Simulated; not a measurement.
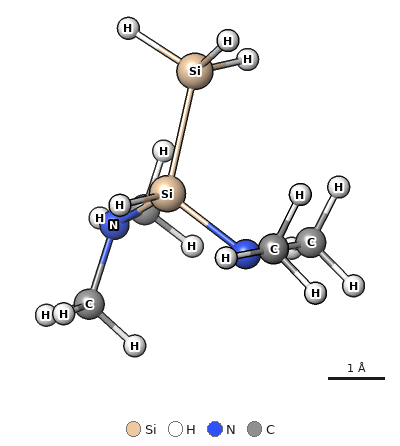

Fig. 1: The structure as given in the input (ball-and-stick view, seen at a tilt).

Run report: C4H16N2Si2, molecular dynamics (part 1 of 2)

- system: C4H16N2Si2
- method: RKS PBE-D4/STO-3G

It belongs to a series of runs on one base structure; here: dynamics from the start.

What the program printed
```
Engine: dft, x86_64-unknown-linux-gnu
Functional definition: PBE
  parameter kappa = 0.804
  parameter beta = 0.06672455060314922
  exchange = pbe_x(kappa = kappa, mu = beta*pi^2/3)
  correlation = pbe_c(beta = beta)
937 factors; integrals over basis functions are off by at most 1.4e-5 eV
mean field evaluation 1: about -22850.5290 eV, gradient 3.0e1 eV
mean field evaluation 2: about -22846.8304 eV, gradient 4.7e1 eV
mean field evaluation 4: about -22853.4658 eV, gradient 2.1e0 eV
mean field evaluation 8: about -22853.2517 eV, gradient 4.7e-2 eV
mean field -22853.25166622 eV, -839.8415082432 hartree, gradient 6.0e-5 eV, S^2 0.000000; 0 other end points of the search recorded, 0 dependent functions left out
the calculation of the forces begins
reference -22853.25170036 eV, -839.8415094980 hartree; 41, 41 occupied and 23, 23 virtual orbitals, 937 factors
md step     0: t =     0.00 fs  T =   200.0 K  F+E_penalty+E_count = -22853.92308983 eV  E_kin = 0.568744 eV  conserved = -22853.35434583 eV  (23 SCF iters)
these checks for a lower state are left out or cut short: starts, cluster_reference, orbital_swaps, neighbouring_geometries, increment
937 factors; integrals over basis functions are off by at most 1.3e-5 eV
mean field evaluation 16: about -22853.4590 eV, gradient 7.3e-1 eV
mean field -22853.23205545 eV, -839.8407875607 hartree, gradient 9.4e-6 eV, S^2 0.000000; 0 other end points of the search recorded, 0 dependent functions left out
[... from here on the field's lines of each further geometry are left out, up to the last ...]
md step     1: t =     0.50 fs  T =   193.3 K  F+E_penalty+E_count = -22853.90374395 eV  E_kin = 0.549751 eV  conserved = -22853.35399319 eV  (27 SCF iters)
md step     2: t =     1.00 fs  T =   175.2 K  F+E_penalty+E_count = -22853.85124411 eV  E_kin = 0.498189 eV  conserved = -22853.35305501 eV  (27 SCF iters)
md step     3: t =     1.50 fs  T =   150.7 K  F+E_penalty+E_count = -22853.78026773 eV  E_kin = 0.428420 eV  conserved = -22853.35184822 eV  (27 SCF iters)
md step     4: t =     2.00 fs  T =   126.2 K  F+E_penalty+E_count = -22853.70966514 eV  E_kin = 0.358876 eV  conserved = -22853.35078873 eV  (27 SCF iters)
md step     5: t =     2.50 fs  T =   107.5 K  F+E_penalty+E_count = -22853.65599510 eV  E_kin = 0.305764 eV  conserved = -22853.35023144 eV  (20 SCF iters)
md step     6: t =     3.00 fs  T =    97.7 K  F+E_penalty+E_count = -22853.62802122 eV  E_kin = 0.277699 eV  conserved = -22853.35032216 eV  (20 SCF iters)
md step     7: t =     3.50 fs  T =    96.2 K  F+E_penalty+E_count = -22853.62443220 eV  E_kin = 0.273487 eV  conserved = -22853.35094493 eV  (20 SCF iters)
md step     8: t =     4.00 fs  T =    99.8 K  F+E_penalty+E_count = -22853.63556132 eV  E_kin = 0.283757 eV  conserved = -22853.35180467 eV  (20 SCF iters)
md step     9: t =     4.50 fs  T =   103.9 K  F+E_penalty+E_count = -22853.64793352 eV  E_kin = 0.295364 eV  conserved = -22853.35256982 eV  (27 SCF iters)
md step    10: t =     5.00 fs  T =   104.3 K  F+E_penalty+E_count = -22853.64950859 eV  E_kin = 0.296531 eV  conserved = -22853.35297805 eV  (27 SCF iters)
md step    11: t =     5.50 fs  T =    98.8 K  F+E_penalty+E_count = -22853.63386516 eV  E_kin = 0.280970 eV  conserved = -22853.35289549 eV  (27 SCF iters)
md step    12: t =     6.00 fs  T =    87.9 K  F+E_penalty+E_count = -22853.60236714 eV  E_kin = 0.250033 eV  conserved = -22853.35233462 eV  (27 SCF iters)
md step    13: t =     6.50 fs  T =    74.7 K  F+E_penalty+E_count = -22853.56392162 eV  E_kin = 0.212454 eV  conserved = -22853.35146741 eV  (27 SCF iters)
md step    14: t =     7.00 fs  T =    63.8 K  F+E_penalty+E_count = -22853.53217181 eV  E_kin = 0.181564 eV  conserved = -22853.35060759 eV  (20 SCF iters)
md step    15: t =     7.50 fs  T =    59.9 K  F+E_penalty+E_count = -22853.52053301 eV  E_kin = 0.170419 eV  conserved = -22853.35011432 eV  (20 SCF iters)
md step    16: t =     8.00 fs  T =    65.5 K  F+E_penalty+E_count = -22853.53662426 eV  E_kin = 0.186395 eV  conserved = -22853.35022964 eV  (19 SCF iters)
md step    17: t =     8.50 fs  T =    80.1 K  F+E_penalty+E_count = -22853.57859891 eV  E_kin = 0.227663 eV  conserved = -22853.35093578 eV  (20 SCF iters)
md step    18: t =     9.00 fs  T =    99.7 K  F+E_penalty+E_count = -22853.63544751 eV  E_kin = 0.283495 eV  conserved = -22853.35195295 eV  (20 SCF iters)
md step    19: t =     9.50 fs  T =   119.0 K  F+E_penalty+E_count = -22853.69128769 eV  E_kin = 0.338403 eV  conserved = -22853.35288426 eV  (24 SCF iters)
md step    20: t =    10.00 fs  T =   133.0 K  F+E_penalty+E_count = -22853.73149009 eV  E_kin = 0.378091 eV  conserved = -22853.35339954 eV  (26 SCF iters)
md step    21: t =    10.50 fs  T =   138.7 K  F+E_penalty+E_count = -22853.74783749 eV  E_kin = 0.394481 eV  conserved = -22853.35335617 eV  (26 SCF iters)
md step    22: t =    11.00 fs  T =   136.4 K  F+E_penalty+E_count = -22853.74081774 eV  E_kin = 0.387993 eV  conserved = -22853.35282461 eV  (26 SCF iters)
md step    23: t =    11.50 fs  T =   128.9 K  F+E_penalty+E_count = -22853.71857454 eV  E_kin = 0.366530 eV  conserved = -22853.35204480 eV  (26 SCF iters)
md step    24: t =    12.00 fs  T =   120.2 K  F+E_penalty+E_count = -22853.69318166 eV  E_kin = 0.341848 eV  conserved = -22853.35133376 eV  (26 SCF iters)
md step    25: t =    12.50 fs  T =   114.2 K  F+E_penalty+E_count = -22853.67571495 eV  E_kin = 0.324754 eV  conserved = -22853.35096111 eV  (20 SCF iters)
md step    26: t =    13.00 fs  T =   112.9 K  F+E_penalty+E_count = -22853.67205946 eV  E_kin = 0.321023 eV  conserved = -22853.35103649 eV  (20 SCF iters)
md step    27: t =    13.50 fs  T =   115.9 K  F+E_penalty+E_count = -22853.68115653 eV  E_kin = 0.329680 eV  conserved = -22853.35147625 eV  (26 SCF iters)
md step    28: t =    14.00 fs  T =   121.0 K  F+E_penalty+E_count = -22853.69623846 eV  E_kin = 0.344175 eV  conserved = -22853.35206379 eV  (26 SCF iters)
md step    29: t =    14.50 fs  T =   125.0 K  F+E_penalty+E_count = -22853.70815168 eV  E_kin = 0.355591 eV  conserved = -22853.35256068 eV  (26 SCF iters)
md step    30: t =    15.00 fs  T =   125.3 K  F+E_penalty+E_count = -22853.70909960 eV  E_kin = 0.356307 eV  conserved = -22853.35279282 eV  (26 SCF iters)
md step    31: t =    15.50 fs  T =   120.5 K  F+E_penalty+E_count = -22853.69545436 eV  E_kin = 0.342773 eV  conserved = -22853.35268125 eV  (26 SCF iters)
md step    32: t =    16.00 fs  T =   111.4 K  F+E_penalty+E_count = -22853.66907468 eV  E_kin = 0.316834 eV  conserved = -22853.35224092 eV  (26 SCF iters)
md step    33: t =    16.50 fs  T =   100.4 K  F+E_penalty+E_count = -22853.63704228 eV  E_kin = 0.285455 eV  conserved = -22853.35158745 eV  (26 SCF iters)
md step    34: t =    17.00 fs  T =    91.0 K  F+E_penalty+E_count = -22853.60973552 eV  E_kin = 0.258796 eV  conserved = -22853.35093958 eV  (20 SCF iters)
md step    35: t =    17.50 fs  T =    86.8 K  F+E_penalty+E_count = -22853.59730374 eV  E_kin = 0.246730 eV  conserved = -22853.35057374 eV  (20 SCF iters)
md step    36: t =    18.00 fs  T =    89.6 K  F+E_penalty+E_count = -22853.60537803 eV  E_kin = 0.254680 eV  conserved = -22853.35069843 eV  (20 SCF iters)
md step    37: t =    18.50 fs  T =    98.7 K  F+E_penalty+E_count = -22853.63192057 eV  E_kin = 0.280598 eV  conserved = -22853.35132225 eV  (20 SCF iters)
md step    38: t =    19.00 fs  T =   110.8 K  F+E_penalty+E_count = -22853.66718199 eV  E_kin = 0.314966 eV  conserved = -22853.35221638 eV  (20 SCF iters)
md step    39: t =    19.50 fs  T =   121.0 K  F+E_penalty+E_count = -22853.69724611 eV  E_kin = 0.344224 eV  conserved = -22853.35302200 eV  (27 SCF iters)
md step    40: t =    20.00 fs  T =   125.2 K  F+E_penalty+E_count = -22853.70955103 eV  E_kin = 0.356126 eV  conserved = -22853.35342472 eV  (24 SCF iters)
md step    41: t =    20.50 fs  T =   121.1 K  F+E_penalty+E_count = -22853.69779091 eV  E_kin = 0.344513 eV  conserved = -22853.35327840 eV  (27 SCF iters)
md step    42: t =    21.00 fs  T =   109.6 K  F+E_penalty+E_count = -22853.66422984 eV  E_kin = 0.311587 eV  conserved = -22853.35264327 eV  (27 SCF iters)
md step    43: t =    21.50 fs  T =    93.9 K  F+E_penalty+E_count = -22853.61879066 eV  E_kin = 0.267043 eV  conserved = -22853.35174772 eV  (21 SCF iters)
md step    44: t =    22.00 fs  T =    79.0 K  F+E_penalty+E_count = -22853.57547475 eV  E_kin = 0.224567 eV  conserved = -22853.35090792 eV  (20 SCF iters)
md step    45: t =    22.50 fs  T =    69.3 K  F+E_penalty+E_count = -22853.54741037 eV  E_kin = 0.196992 eV  conserved = -22853.35041828 eV  (21 SCF iters)
md step    46: t =    23.00 fs  T =    67.4 K  F+E_penalty+E_count = -22853.54224385 eV  E_kin = 0.191798 eV  conserved = -22853.35044569 eV  (20 SCF iters)
md step    47: t =    23.50 fs  T =    73.4 K  F+E_penalty+E_count = -22853.55955403 eV  E_kin = 0.208594 eV  conserved = -22853.35095990 eV  (21 SCF iters)
md step    48: t =    24.00 fs  T =    84.2 K  F+E_penalty+E_count = -22853.59131810 eV  E_kin = 0.239568 eV  conserved = -22853.35175050 eV  (20 SCF iters)
md step    49: t =    24.50 fs  T =    95.9 K  F+E_penalty+E_count = -22853.62517470 eV  E_kin = 0.272652 eV  conserved = -22853.35252238 eV  (20 SCF iters)
md step    50: t =    25.00 fs  T =   104.1 K  F+E_penalty+E_count = -22853.64903679 eV  E_kin = 0.296024 eV  conserved = -22853.35301282 eV  (27 SCF iters)
md step    51: t =    25.50 fs  T =   106.3 K  F+E_penalty+E_count = -22853.65524877 eV  E_kin = 0.302180 eV  conserved = -22853.35306885 eV  (27 SCF iters)
md step    52: t =    26.00 fs  T =   102.1 K  F+E_penalty+E_count = -22853.64302723 eV  E_kin = 0.290351 eV  conserved = -22853.35267611 eV  (27 SCF iters)
md step    53: t =    26.50 fs  T =    93.8 K  F+E_penalty+E_count = -22853.61869095 eV  E_kin = 0.266736 eV  conserved = -22853.35195541 eV  (27 SCF iters)
md step    54: t =    27.00 fs  T =    85.3 K  F+E_penalty+E_count = -22853.59368642 eV  E_kin = 0.242537 eV  conserved = -22853.35114954 eV  (20 SCF iters)
md step    55: t =    27.50 fs  T =    80.9 K  F+E_penalty+E_count = -22853.58071486 eV  E_kin = 0.230149 eV  conserved = -22853.35056590 eV  (21 SCF iters)
md step    56: t =    28.00 fs  T =    83.8 K  F+E_penalty+E_count = -22853.58890131 eV  E_kin = 0.238434 eV  conserved = -22853.35046724 eV  (20 SCF iters)
md step    57: t =    28.50 fs  T =    94.5 K  F+E_penalty+E_count = -22853.61977121 eV  E_kin = 0.268838 eV  conserved = -22853.35093290 eV  (20 SCF iters)
md step    58: t =    29.00 fs  T =   110.5 K  F+E_penalty+E_count = -22853.66607774 eV  E_kin = 0.314280 eV  conserved = -22853.35179795 eV  (21 SCF iters)
md step    59: t =    29.50 fs  T =   127.2 K  F+E_penalty+E_count = -22853.71437015 eV  E_kin = 0.361648 eV  conserved = -22853.35272242 eV  (27 SCF iters)
md step    60: t =    30.00 fs  T =   139.6 K  F+E_penalty+E_count = -22853.75021501 eV  E_kin = 0.396856 eV  conserved = -22853.35335858 eV  (27 SCF iters)
md step    61: t =    30.50 fs  T =   144.2 K  F+E_penalty+E_count = -22853.76359115 eV  E_kin = 0.410093 eV  conserved = -22853.35349814 eV  (25 SCF iters)
the calculation of the forces begins
reference -22853.08208692 eV, -839.8352763188 hartree; 41, 41 occupied and 23, 23 virtual orbitals, 937 factors
937 factors; integrals over basis functions are off by at most 2.8e-5 eV
mean field evaluation 480: about -22853.3200 eV, gradient 9.8e-2 eV
mean field -22853.08205279 eV, -839.8352750645 hartree, gradient 1.1e-5 eV, S^2 0.000000; 1 other end points of the search recorded, 0 dependent functions left out
the calculation of the forces begins
reference -22853.08208692 eV, -839.8352763188 hartree; 41, 41 occupied and 23, 23 virtual orbitals, 937 factors
md step    62: t =    31.00 fs  T =   140.3 K  F+E_penalty+E_count = -22853.75216121 eV  E_kin = 0.399021 eV  conserved = -22853.35314002 eV  (25 SCF iters)
```

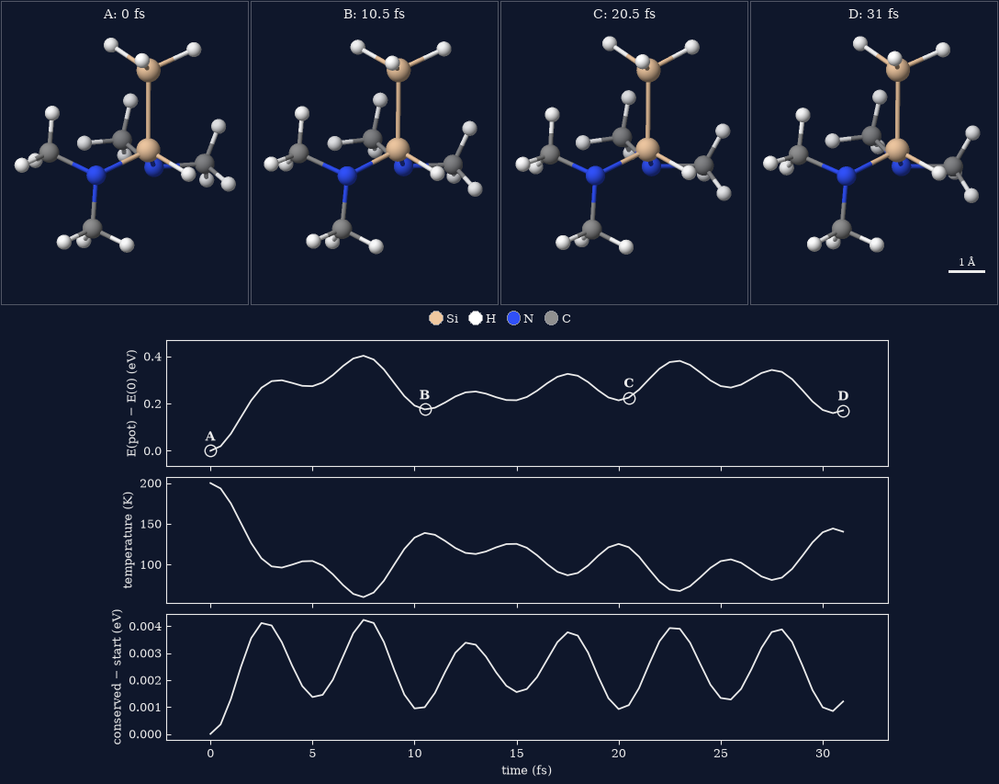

Fig. 2: Frames of the molecular dynamics (ball-and-stick, seen at a tilt) above the curves, on which the letters mark them. The trajectory kept here has 63 frames over 31 fs. The temperature starts at 200 K, ranges from 60 to 200 K and averages 102 K over the second half. The potential energy ends 0.171 eV above its first value. The conserved quantity stays within 0.0042 eV. After an unweighted best fit of the last frame on the first, the root-mean-square displacement is 0.17 Å, and H15 has moved furthest (0.38 Å).

```
Total energy: -22853.75219535 eV, -839.8599023494 hartree
Atom 0 at     0.007872    -0.023349    -0.029535 Å, force     0.204395     0.062838     0.095311 eV/Å
Atom 1 at    -0.130227     0.202660     2.239634 Å, force     0.337615    -0.064751    -0.056336 eV/Å
Atom 2 at    -1.470652     0.102346     2.771035 Å, force    -0.265012    -0.020203     0.018298 eV/Å
Atom 3 at     0.682219    -0.781570     2.943161 Å, force    -0.018350    -0.017284    -0.090851 eV/Å
Atom 4 at     0.383313     1.508094     2.624964 Å, force    -0.022134     0.050642    -0.030965 eV/Å
Atom 5 at     1.381464     0.210584    -0.494553 Å, force    -0.244480    -0.069464     0.025729 eV/Å
Atom 6 at    -0.972762     1.169169    -0.958968 Å, force    -0.681663     0.746186    -0.291259 eV/Å
Atom 7 at    -2.371590     1.454016    -0.400744 Å, force     0.207399    -0.165734    -0.371300 eV/Å
Atom 8 at    -2.989672     0.514210    -0.449304 Å, force     0.322124     0.496187     0.003534 eV/Å
Atom 9 at    -2.351746     1.799013     0.658438 Å, force    -0.116950     0.048846     0.198375 eV/Å
Atom 10 at    -2.890946     2.262898    -0.997159 Å, force     0.456894    -0.629625     0.218509 eV/Å
Atom 11 at    -0.220976     2.485486    -1.117439 Å, force    -1.013490    -0.184951     0.467996 eV/Å
Atom 12 at    -0.881224     3.250338    -1.585569 Å, force     0.070285    -0.194340    -0.025435 eV/Å
Atom 13 at     0.152207     2.916230    -0.163043 Å, force     0.055101     0.172188     0.212353 eV/Å
Atom 14 at     0.634112     2.310456    -1.765358 Å, force     0.757290    -0.071449    -0.544349 eV/Å
Atom 15 at    -0.382787    -1.703371    -0.484197 Å, force    -1.248158    -0.839341     0.334955 eV/Å
Atom 16 at    -1.760334    -2.187212    -0.015929 Å, force     0.680312     1.075363     0.628780 eV/Å
Atom 17 at    -1.907851    -1.823748     1.033833 Å, force    -0.098238    -0.286125    -0.355265 eV/Å
Atom 18 at    -2.597525    -1.796102    -0.642148 Å, force    -0.028088    -0.044089    -0.005380 eV/Å
Atom 19 at    -1.808501    -3.287720    -0.020782 Å, force     0.054477    -0.375095    -0.071085 eV/Å
Atom 20 at    -0.304068    -2.013203    -1.944786 Å, force     1.383464    -0.462622    -0.267266 eV/Å
Atom 21 at    -1.078945    -1.548650    -2.570216 Å, force    -0.641921     0.288586    -0.282383 eV/Å
Atom 22 at     0.676189    -1.631876    -2.308145 Å, force    -0.057803    -0.110226    -0.121078 eV/Å
Atom 23 at    -0.322865    -3.125996    -2.138667 Å, force    -0.093069     0.594463     0.309113 eV/Å
Dipole moment:    -0.117461     0.164803     0.059201 e Å
```

Trajectory as extended XYZ (Å, eV, eV/Å), 9 of the 63 frames kept, from step=0 to step=62
```
24
Properties=species:S:1:pos:R:3:forces:R:3 step=0 time_fs=0.0 energy=-22853.92309 temperature=200.0
Si    0.0083   -0.0185   -0.0337    0.0070  -0.0053   0.0019
Si   -0.1171    0.1806    2.2289   -0.0017   0.0032  -0.0009
H    -1.4866    0.1259    2.7185    0.0020   0.0003   0.0016
H     0.6343   -0.8737    2.8940   -0.0004   0.0011  -0.0027
H     0.4425    1.4562    2.6514   -0.0021  -0.0001  -0.0006
H     1.3721    0.1577   -0.5215   -0.0008  -0.0001   0.0000
N    -0.9300    1.2021   -0.9860    0.0008   0.0002   0.0014
C    -2.3396    1.4107   -0.4985   -0.0064  -0.0019   0.0053
H    -2.8712    0.4372   -0.4749    0.0048   0.0061  -0.0016
H    -2.4148    1.8692    0.5207   -0.0007  -0.0018  -0.0057
H    -2.8785    2.0814   -1.2022   -0.0007  -0.0008   0.0001
C    -0.2428    2.5410   -1.0576    0.0034   0.0010   0.0035
H    -0.7824    3.1932   -1.7786   -0.0007   0.0008   0.0006
H    -0.1954    3.0927   -0.0841    0.0000  -0.0018  -0.0042
H     0.7950    2.4008   -1.4240   -0.0024  -0.0015   0.0016
N    -0.4437   -1.6850   -0.4754    0.0002  -0.0020  -0.0005
C    -1.7307   -2.2253    0.0696   -0.0045  -0.0026   0.0028
H    -1.8009   -1.9982    1.1536    0.0015  -0.0013  -0.0052
H    -2.6499   -1.8247   -0.4281    0.0020  -0.0017   0.0025
H    -1.7496   -3.3310   -0.0539    0.0000   0.0043   0.0002
C    -0.3449   -1.9816   -1.9435   -0.0029  -0.0006  -0.0031
H    -1.1424   -1.4978   -2.5607    0.0020  -0.0001   0.0016
H     0.6385   -1.6329   -2.3213   -0.0003   0.0006   0.0008
H    -0.4137   -3.0800   -2.1053    0.0000   0.0040   0.0009
```

The PBE-D4/STO-3G dynamics run behind this (24 atoms in its input) took 21 min (wall time) on one thread of Intel Xeon at 2.5 GHz (Skylake/Cascade Lake), with a peak memory of 0.15 GiB. Launch command: `dft run input.yaml --threads 1 --pin off --max-ram 2048MiB --backend cpu --events-out ev --progress --plain --runs-dir out`. The host was shared, and the program was a development build.
